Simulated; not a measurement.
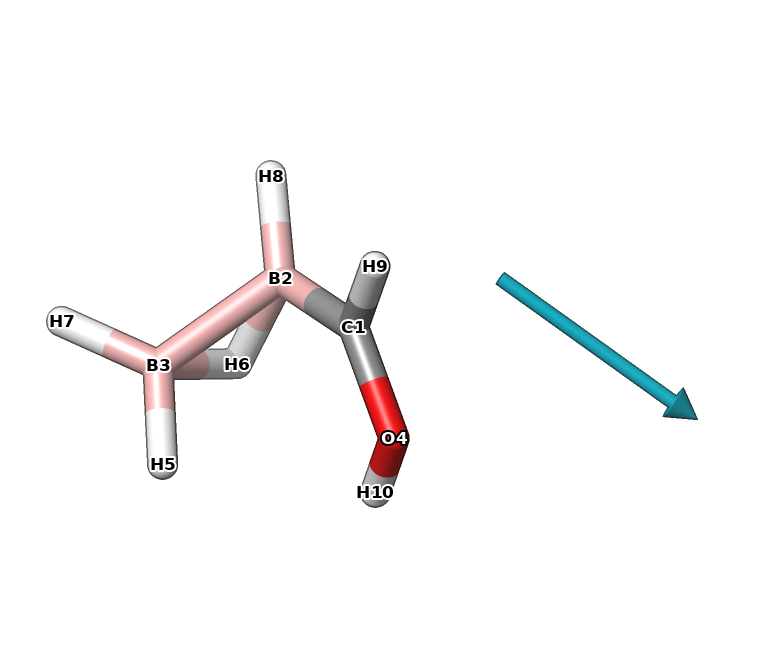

The arrow beside the molecule shows the direction of the dipole moment, from the negative to the positive end (its length means nothing). The computed structure is the end point of a PBE0-D4/def2-TZVP optimisation. No frequency run is at hand to confirm it as a minimum. Level of theory: RKS PBE0-D4/def2-TZVP.

Question: Estimate the dipole moment.

Answer: 1.55 D; it points from the side of H7 to the side of H10 (the outermost atoms at the two ends).

Time and hardware: the PBE0-D4/def2-TZVP run behind this (10 atoms in its input) took 37 s of wall time on 2 threads of Arm Neoverse V1. The host was shared, and the program was a development build.
